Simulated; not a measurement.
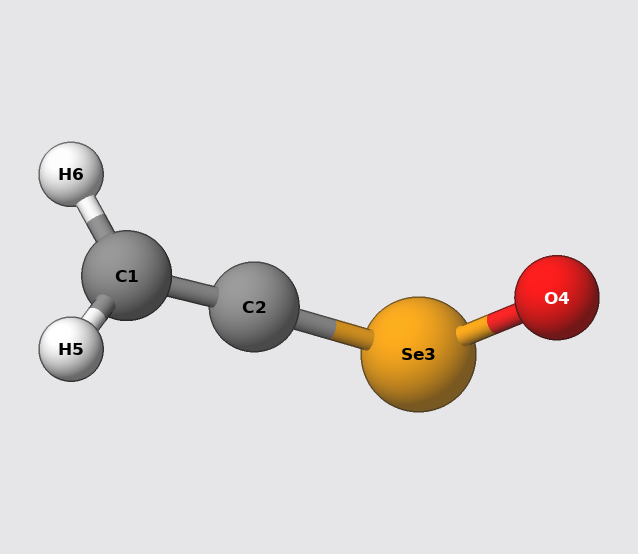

Atoms carry their numbers in the input. The geometry was computed by an optimisation with PBE0-D4/def2-TZVP. No frequency run is at hand to confirm it as a minimum.

Which atoms are bonded, and how long are the bonds?

| bond | length (Å) |
| --- | --- |
| C1–C2 | 1.298 |
| C1–H5 | 1.089 |
| C1–H6 | 1.089 |
| C2–Se3 | 1.734 |
| Se3–O4 | 1.633 |

Run time: the PBE0-D4/def2-TZVP run behind this (6 atoms in its input) needed 24 s (wall time) on 2 threads of Intel Xeon 6975P-C. The host was shared, and the program was a development build.
